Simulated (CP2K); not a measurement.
# C2HFN+ (SMILES Fc1[cH+]n1): GFN1-xTB

What is the energy difference between two shapes of C2HFN+ at GFN1-xTB? 

Program for the calculation: CP2K 2026.2.

4 further runs of the same task are left out: 4 set aside as unsound or not needed.

**1. The molecule**

The species is C2HFN+ (5 atoms), meant as a singlet with charge +1. As SMILES, `Fc1[cH+]n1`. The coordinates come from a GFN2-xTB relaxation.

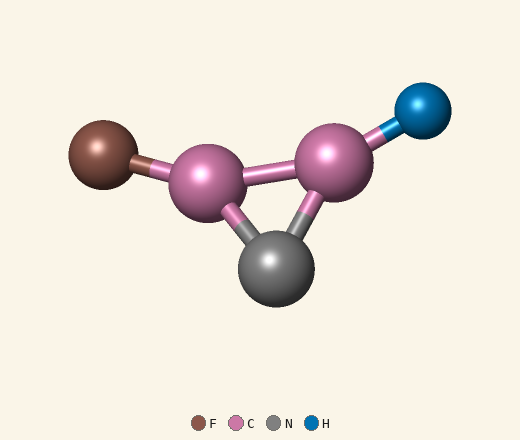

Viewed from a chosen angle; fluorine brown, carbon pink, nitrogen grey, hydrogen blue.

**2. Energy and gradient at GFN1-xTB**

File job.inp:

```
&GLOBAL
    PROJECT job
    RUN_TYPE ENERGY_FORCE
    PRINT_LEVEL MEDIUM
&END GLOBAL

&FORCE_EVAL
    METHOD Quickstep
    &DFT
        CHARGE 1
        &QS
            METHOD XTB
            EPS_DEFAULT 1.0E-10
            &XTB
                GFN_TYPE 1
                CHECK_ATOMIC_CHARGES F
            &END XTB
        &END QS
        &POISSON
            PERIODIC NONE
            POISSON_SOLVER ANALYTIC
        &END POISSON
        &SCF
            SCF_GUESS ATOMIC
            EPS_SCF 1.0E-07
            MAX_SCF 100
            ADDED_MOS 2
            &DIAGONALIZATION
                ALGORITHM STANDARD
            &END DIAGONALIZATION
            &MIXING
                METHOD BROYDEN_MIXING
                ALPHA 0.2
                NBUFFER 8
            &END MIXING
        &END SCF
        &PRINT
            &MOMENTS
                PERIODIC F
                REFERENCE COM
                MAX_MOMENT 1
            &END MOMENTS
            &MO ON
                ENERGIES T
                OCCUPATION_NUMBERS T
                NDIGITS 6
                &EACH
                    QS_SCF 0
                &END EACH
                ADD_LAST NUMERIC
            &END MO
            &HIRSHFELD OFF
            &END HIRSHFELD
        &END PRINT
    &END DFT
    &SUBSYS
        &CELL
            ABC 11.1 13.2 11.9
            PERIODIC NONE
        &END CELL
        &COORD
            SCALED T
            F    0.52222432   0.37733333   0.58020924
            C    0.50419189   0.44793939   0.51396639
            C    0.51733604   0.54550606   0.47554958
            N    0.44958108   0.47904318   0.41979076
            H    0.55041892   0.62266667   0.47675294
        &END COORD
    &END SUBSYS
    &PRINT
        &FORCES ON
        &END FORCES
    &END PRINT
&END FORCE_EVAL
```

On the command line:

```bash
OMP_NUM_THREADS=1 cp2k.psmp -i job.inp -o job.out
```

Standard output:

```text
CP2K| version string:                                       CP2K version 2026.2
 CP2K| Input file name                                                   job.inp

 GLOBAL| Basis set file name                                           BASIS_SET
 GLOBAL| Potential file name                                           POTENTIAL
 GLOBAL| Coordinate file name                                      __STD_INPUT__
 GLOBAL| Method name                                                        CP2K
 GLOBAL| Project name                                                        job
 GLOBAL| Run type                                                   ENERGY_FORCE
 GLOBAL| FFT library                                                       FFTW3
 GLOBAL| Diagonalization library                                       ScaLAPACK
 GLOBAL| Global print level                                               MEDIUM
 GLOBAL| Total number of message passing processes                             1
 GLOBAL| Number of threads for this process                                    1
 GLOBAL| CPU model name                                                  UNKNOWN

 CELL| Volume [angstrom^3]:                                          1743.588000
 CELL| Vector a [angstrom]:      11.100     0.000     0.000   |a| =    11.100000
 CELL| Vector b [angstrom]:       0.000    13.200     0.000   |b| =    13.200000
 CELL| Vector c [angstrom]:       0.000     0.000    11.900   |c| =    11.900000
 CELL| Angle (b,c), alpha [degree]:                                    90.000000
 CELL| Angle (a,c), beta  [degree]:                                    90.000000
 CELL| Angle (a,b), gamma [degree]:                                    90.000000
 CELL| Numerically orthorhombic:                                             YES
 CELL| Periodicity                                                          NONE

 GENERATE|  Preliminary Number of Bonds generated:                             0
 GENERATE|  Achieved consistency in connectivity generation.

 xTB| Parameter file                                             xTB1_parameters
 xTB| Basis expansion STO-NG                                                   6
 xTB| Basis expansion STO-NG for Hydrogen                                      4
 xTB| Repulsive pair potential accuracy                               0.1000E-09
 xTB| Repulsive enhancement factor                                      0.000000
 xTB| Halogen interaction potential                                            T
 xTB| Halogen interaction potential cutoff radius                         20.000
 xTB| Nonbonded interactions                                                   F
 xTB| vdW potential type:                                              DFTD3(BJ)
 xTB| D3 Dispersion: Parameter                                         dftd3.dat
 xTB| Huckel constants ks kp kd                        1.850     2.250     2.000
 xTB| Huckel constants ksp k2sh                                  2.080     2.850
 xTB| Mataga-Nishimoto exponent                                            2.000
 xTB| Repulsion potential exponent                                         1.500
 xTB| Coordination number scaling kcn(s) kcn(p) kc     0.006    -0.003    -0.005
 xTB| Electronegativity scaling                                           -0.007
 xTB| Halogen potential scaling kxr kx2                          1.300     0.440
 xTB| SCC mixer:                                                       AUTO
 xTB| tblite accuracy:                                                 1.000E+00
 xTB| tblite SCC mixer damping:                                            0.400
 xTB| tblite SCC mixer iterations:                                           250
 xTB| tblite SCC mixer memory:                                               250
 xTB| tblite SCC mixer solver:                                         GVD
 xTB| tblite SCC mixer omega0:                                         1.000E-02
 xTB| tblite SCC mixer min weight:                                     1.000E+00
 xTB| tblite SCC mixer max weight:                                     1.000E+05
 xTB| tblite SCC mixer weight factor:                                  1.000E-02

 vdW POTENTIAL|                                                   Pair Potential
 vdW POTENTIAL|          DFT-D3 (Version 3.1)
 vdW POTENTIAL|          Potential Form: S. Grimme et al, JCP 132: 154104 (2010)
 vdW POTENTIAL|          BJ Damping: S. Grimme et al, JCC 32: 1456 (2011)
 vdW POTENTIAL|          Cutoff Radius [Bohr]:                             15.00
 vdW POTENTIAL|          s6 Scaling Factor:                               1.0000
 vdW POTENTIAL|          a1 Damping Factor:                               0.6300
 vdW POTENTIAL|          s8 Scaling Factor:                               2.4000
 vdW POTENTIAL|          a2 Damping Factor:                               5.0000
 vdW POTENTIAL|          Cutoff for CN calculation:                   0.1000E-05

 ATOMIC KIND INFORMATION

  1. Atomic kind: F                                     Number of atoms:       1

     Orbital Basis Set                                           Fluorine_STO-6G

       Number of orbital shell sets:                                           2
       Number of orbital shells:                                               2
       Number of primitive Cartesian functions:                               12
       Number of Cartesian basis functions:                                    4
       Number of spherical basis functions:                                    4
       Norm type:                                                              2

[... 116 lines left out ...]
  Step     Update method      Time    Convergence         Total energy    Change
[... 49 lines left out ...]
  *** SCF run converged in    47 steps ***

  Core Hamiltonian energy:                                    -12.73559506337004
  Repulsive potential energy:                                   0.12392707330004
  Electronic energy:                                            0.18437190945932
  DFTB3 3rd order energy:                                       0.00588508205365
  Dispersion energy:                                           -0.00094325918011
  Correction for halogen bonding:                               0.00000000000000

  Total energy:                                               -12.42235425773715

 MULLIKEN POPULATION ANALYSIS

  # Atom   Element   Kind        Atomic population                    Net charge
       1     F          1                 7.011657                     -0.011657
       2     C          2                 3.470402                      0.529598
       3     C          2                 3.733190                      0.266810
       4     N          3                 5.001643                     -0.001643
       5     H          4                 0.783108                      0.216892
 # Total charge                          20.000000                      1.000000

 TB_DIPOLE| Dipole type                                             non-periodic
 TB_DIPOLE| Ref. Point [Bohr]      10.49716374      11.36364674      11.34114143
 TB_DIPOLE| Moment [a.u.]           0.36009057       1.42384231      -0.20908820
 TB_DIPOLE| Moment [Debye]          0.91525884       3.61904583      -0.53144915
 TB_DIPOLE| Derivative [a.u.]       0.00000000       0.00000000       0.00000000

 MO| EIGENVALUES AND OCCUPATION NUMBERS
 MO|
 MO|  Index      Eigenvalue [a.u.]        Eigenvalue [eV]             Occupation
 MO|      1              -1.232079             -33.526569               2.000000
 MO|      2              -1.118668             -30.440509               2.000000
 MO|      3              -0.984944             -26.801682               2.000000
[... 8 lines of this table left out ...]
 MO|     12              -0.604244             -16.442307               0.000000
 MO| Sum:                                                              20.000000
 MO| E(Fermi):           -0.778885 a.u.        -21.194544 eV
 MO| Band gap:            0.133554 a.u.          3.634186 eV

 ENERGY| Total FORCE_EVAL ( QS ) energy [hartree]            -12.422354346821038

 FORCES| Atomic forces [hartree/bohr]
 FORCES|   Atom     x               y               z               |f|
 FORCES|      1 -1.25333758E-03 -4.82468181E-03  6.36471597E-04   5.02528663E-03
 FORCES|      2  1.07276243E-04  2.38291242E-02 -1.22817310E-02   2.68082000E-02
 FORCES|      3  1.34969295E-03 -1.26910621E-02  8.63679223E-03   1.54103507E-02
 FORCES|      4  1.37434154E-03 -5.26046267E-03  4.80447548E-03   7.25563690E-03
 FORCES|      5 -1.57797315E-03 -1.05291770E-03 -1.79600833E-03   2.61233246E-03
 FORCES| Sum     1.49186219E-16  2.96854555E-16  1.11239143E-16
 FORCES| Total atomic force                                       3.50361672E-16

 MEMORY| Estimated peak process memory [MiB]                                 152

 -------------------------------------------------------------------------------
 ----                             MULTIGRID INFO                            ----
 -------------------------------------------------------------------------------
 total grid count     :          2756              cutoff [a.u.]            1.00

 -------------------------------------------------------------------------------
 -                                                                             -
 -                                T I M I N G                                  -
 -                                                                             -
 -------------------------------------------------------------------------------
 SUBROUTINE                       CALLS  ASD         SELF TIME        TOTAL TIME
                                MAXIMUM       AVERAGE  MAXIMUM  AVERAGE  MAXIMUM
 CP2K                                 1  1.0    0.004    0.004    0.131    0.131
 qs_init_subsys                       1  2.0    0.002    0.002    0.076    0.076
 qs_dispersion_pairpot_init           1  3.0    0.067    0.067    0.067    0.067
 qs_forces                            1  2.0    0.000    0.000    0.050    0.050
 qs_energies                          1  3.0    0.000    0.000    0.049    0.049
 scf_env_do_scf                       1  4.0    0.000    0.000    0.046    0.046
 scf_env_do_scf_inner_loop           47  5.0    0.002    0.002    0.046    0.046
 qs_scf_new_mos                      47  6.0    0.000    0.000    0.036    0.036
 cp_dbcsr_plus_fm_fm_t               49  8.0    0.000    0.000    0.026    0.026
 calculate_dm_sparse                 48  7.0    0.000    0.000    0.025    0.025
 dbcsr_multiply_generic              49  9.0    0.001    0.001    0.019    0.019
 make_m2s                            98 10.0    0.001    0.001    0.010    0.010
 qs_ks_update_qs_env                 47  6.0    0.000    0.000    0.006    0.006
 dbcsr_complete_redistribute        147  9.3    0.003    0.003    0.006    0.006
 eigensolver                         48  7.0    0.002    0.002    0.006    0.006
 -------------------------------------------------------------------------------

 -------------------------------------------------------------------------------
```

Run time: 0.36 s. Hardware: 1 thread of Arm Neoverse V1, shared host.

(Continued in part 2 of 2.)
